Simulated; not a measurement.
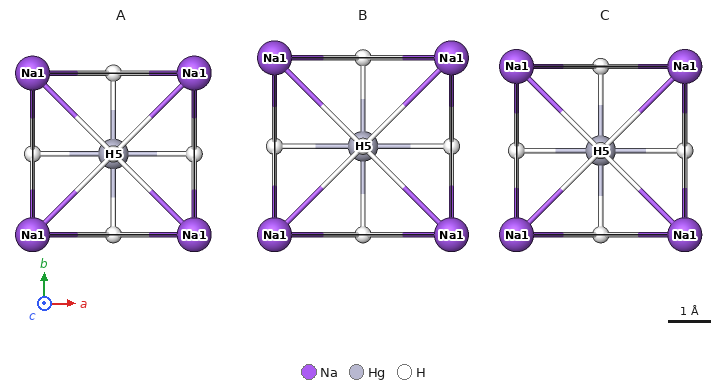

3 geometries from one relaxation of a crystal of NaHgH$_{3}$ (built on the KZnF3-221 type type), in shuffled order. The picture is a ball-and-stick view of the cell of the calculation, seen along the c axis.

Method: DFT, PBEsol, plane waves, PAW. (plane-wave cutoff 420 eV; k-point mesh 6 × 6 × 6; occupations fermi dirac; smearing width 0.03 eV; no spin polarisation; cell and atoms relaxed; force threshold 0.01 eV/Å; at most 120 steps)

### Order the frames from highest to lowest energy.

B, C, A. They are steps 0, 1, 7, at +116 meV per atom, +24.9 meV per atom relative to the last. After 5 accepted moves (7 points after the start) the energy has fallen by 116 meV per atom. All forces vanish by symmetry, so only the cell relaxes. The pressure goes from −7.71 to 0.00 GPa. The SCF was repeated twice at an unchanged geometry on a basis and grid sized afresh for the cell, which shifted the energy by 1.3 meV per atom at most. The atoms keep their places relative to the cell (all moves are under 0.005 Å). The drawn cell changes as follows: a = b = c 4.303 → 3.932 Å (−8.6 %); the volume changes by −23.7 %. Some distances before and after: H–Na 3.043 → 2.781 Å, H–Hg 2.152 → 1.966 Å. The space group stays Pm-3m (No. 221). The run took 6.1 s on 2 threads of Arm Neoverse V2, on a shared host, peak memory 0.33 GiB.
